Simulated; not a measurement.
# Distances in 67SiO₂–28SrO–6Al₂O₃ (mol %) glass

A 67SiO₂–28SrO–6Al₂O₃ (mol %) glass at 2.97 g/cm³. The cell comes from a melt at 4000 K, run with the pair potential of Pedone and co-workers (2006) and cooled to 300 K at 10 K/ps. After that the atoms were relaxed with PBE in the fixed cell. g(r) compares the number of pairs at each distance with that of a uniform spread of atoms; distances are smeared by 0.07 Å. Other pairs aren't drawn.

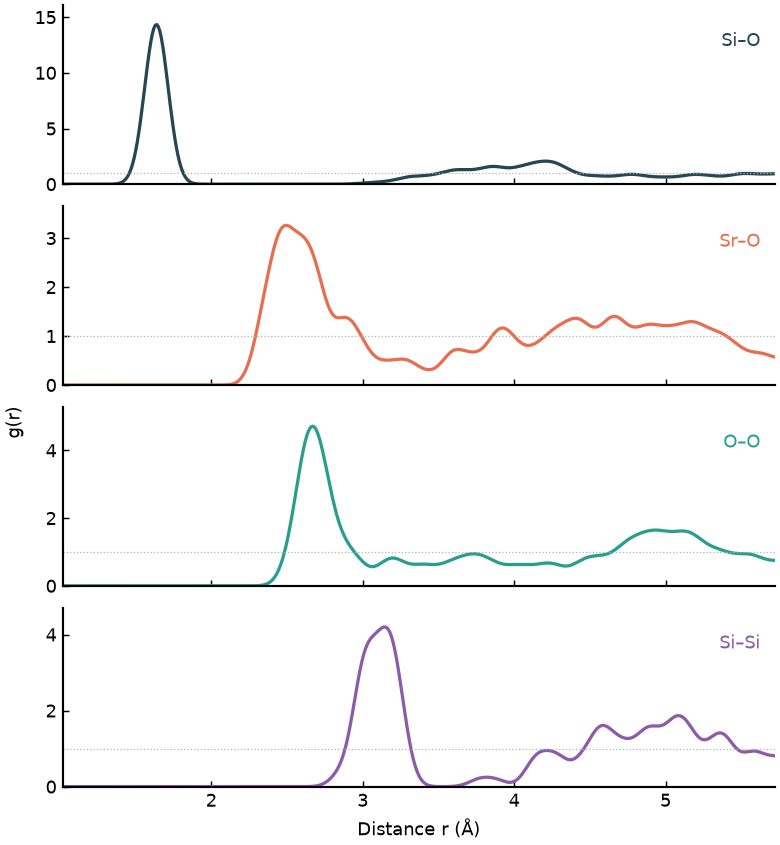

The Si–O bonds average 1.64 Å, with a spread of 0.03 Å, and no Si–O pair lies between 1.72 and 2.99 Å, so neighbours can be counted without a choice of cutoff: every Si atom has four. The first O–O peak is at 2.67 Å, 1.62 times the bond length; in a regular tetrahedron the edge is 1.63 times the distance from the centre to a corner. g(r) of Sr–O peaks at 2.5 Å. Counted to 3.2 Å, a Sr atom has 6.4 O neighbours on average, and 0.1 Å less or more makes that 6.1 or 6.7. The curves end at 5.7 Å, half the width of the periodic box.

Values given without a source come from calculations.

Cost of the run (relaxation of atoms, PBE, Sr5Al2Si12O32, 102 atoms, k-mesh 1×1×1, cutoff 420 eV): 2.7 min of wall time on 4 threads of Arm Neoverse V1, shared host.
